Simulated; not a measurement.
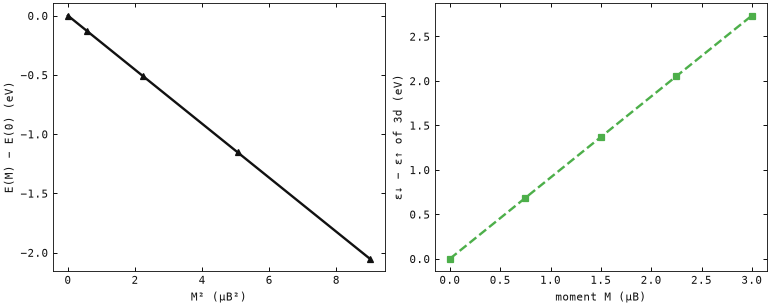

For Co in [Ar] 3d7 4s2, the spin moment of the 3d shell is fixed at a series of values. The calculation used the in-house radial solver at this level: scalar-relativistic Kohn-Sham, LDA (Slater exchange, Perdew-Wang correlation), spin-polarised, spherical densities, finite nucleus. The plot shows the energy and the exchange splitting.

> What is the spin-polarisation energy, and which exchange integral follows?

The energy falls with the moment, to −2.05 eV at M = 3 μB, the largest moment run, in line with Hund's first rule (at fractional spins the functional's fractional-spin error adds to the fall). A fit E = −I M²/4 gives an exchange integral I of about 0.91 eV, and the exchange splitting grows nearly in proportion to M, to 2.73 eV (0.91 eV per μB).

Run times: 5 timed runs behind this took 0.11 s of wall time each, on one thread (processor not recorded).
